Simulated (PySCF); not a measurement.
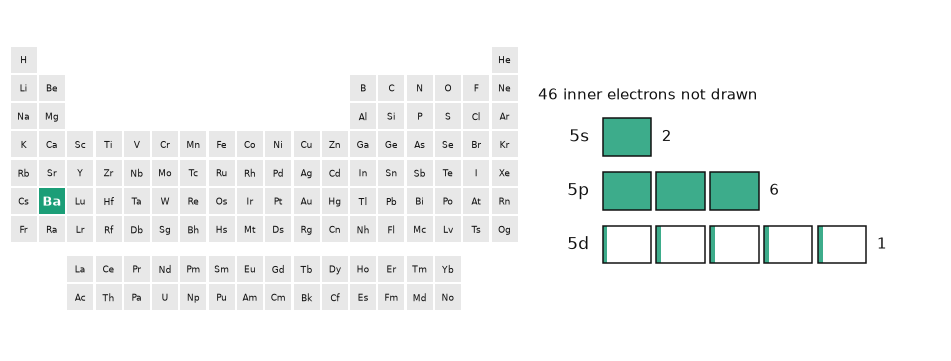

Figure 1. Left, the place of barium in the periodic table; right, the outer shells of the nominal configuration: a box for each of the 2l + 1 orbitals, shaded by the share of the shell that is filled, with the electron count at the right.

# Atomic calculation for Ba⁺

- system: Ba⁺, configuration 1s2 2s2 2p6 3s2 3p6 3d10 4s2 4p6 4d10 5s2 5p6 5d1, multiplicity 2.
- method: unrestricted r2SCAN, x2c-TZVPPall, spin-free X2C-1e, Gaussian nucleus (PySCF)

## The input
```python
from pyscf import gto, scf, dft, mp, cc
import basis_set_exchange as bse
mol = gto.M(atom="Ba 0 0 0", charge=1, spin=1, symmetry="D2h",
            basis=gto.basis.parse(bse.get_basis("x2c-TZVPPall", elements=["Ba"], fmt="nwchem")),
            nucmod="G")
mf = dft.UKS(mol, xc="R2SCAN").sfx2c1e()
mf.irrep_nelec = {'Ag': (9, 9), 'B1g': (3, 2), 'B2g': (2, 2), 'B3g': (2, 2), 'B1u': (4, 4), 'B2u': (4, 4), 'B3u': (4, 4)}
mf.kernel()
```

The script is an equivalent of what the driver set up; the driver started from orbitals of its own, so the log can be shorter than this script's would be, and it computed the properties (radii, ⟨L²⟩, response) afterwards. It held the occupations shell by shell, which the script's counts by irreducible representation don't always enforce.

## The program's output (extracts)
```
damping factor = 0
level_shift factor = 0
DIIS = <class 'pyscf.scf.diis.CDIIS'>
diis_start_cycle = 1
diis_space = 10
diis_damp = 0
SCF conv_tol = 1e-09
SCF conv_tol_grad = None
number electrons alpha = 28  beta = 27
XC functionals = R2SCAN
    J. W. Furness, A. D. Kaplan, J. Ning, J. P. Perdew, and J. Sun.,  J. Phys. Chem. Lett. 11, 8208-8215 (2020)
    J. W. Furness, A. D. Kaplan, J. Ning, J. P. Perdew, and J. Sun.,  J. Phys. Chem. Lett. 11, 9248-9248 (2020)
    J. W. Furness, A. D. Kaplan, J. Ning, J. P. Perdew, and J. Sun.,  J. Phys. Chem. Lett. 11, 8208-8215 (2020)
    J. W. Furness, A. D. Kaplan, J. Ning, J. P. Perdew, and J. Sun.,  J. Phys. Chem. Lett. 11, 9248-9248 (2020)
cycle= 1 E= -8134.51184333364  delta_E= -0.0072  |g|= 0.0251  |ddm|= 0.179
cycle= 2 E= -8134.51197758628  delta_E= -0.000134  |g|= 0.00828  |ddm|= 0.0549
cycle= 3 E= -8134.51200109369  delta_E= -2.35e-05  |g|= 0.0044  |ddm|= 0.0223
cycle= 4 E= -8134.51200485119  delta_E= -3.76e-06  |g|= 0.000225  |ddm|= 0.00554
cycle= 5 E= -8134.51200489308  delta_E= -4.19e-08  |g|= 2.57e-05  |ddm|= 0.000581
cycle= 6 E= -8134.5120048937  delta_E= -6.19e-10  |g|= 5.3e-07  |ddm|= 6.34e-05
converged SCF energy = -8134.5120048937  <S^2> = 0.75247883  2S+1 = 2.0024773
```

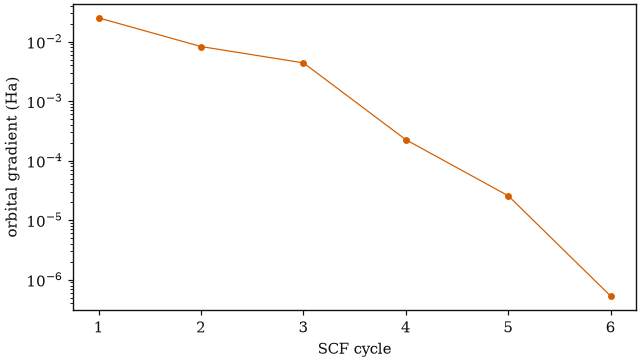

Figure 2. Convergence: orbital gradient against the SCF cycle. The residual falls at every step. It goes from 0.025 to 5.3×10⁻⁷ in 6 steps.

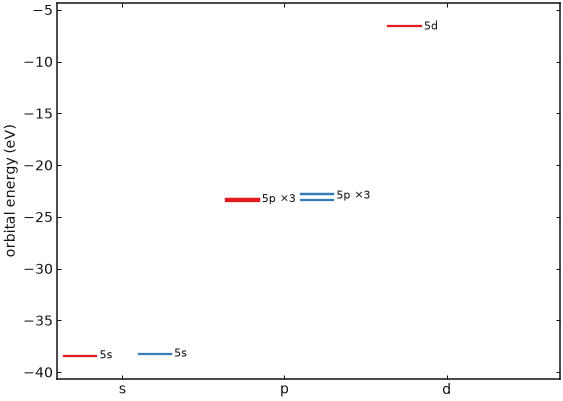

Figure 3. Orbital energies of the mean field, from the top down to −38.4 eV, by angular momentum, α spin at the left of each column and β at the right; ×n counts the orbitals under one label. The highest filled orbital is 5d α at −6.60 eV, the lowest empty one s α at −6.44 eV.

## Key numbers

| quantity | value |
| --- | --- |
| outcome | converged |
| total energy | −8134.5120 hartree |
| ⟨S²⟩ | 0.752 |
| ⟨L²⟩ | 6.02 |
| SCF iterations | 6 |
| hardware | 1 CPU thread, shared host |
| CPU time | 7.6 s (integrals apart) |

## Notes

This is not the ground configuration of the species.
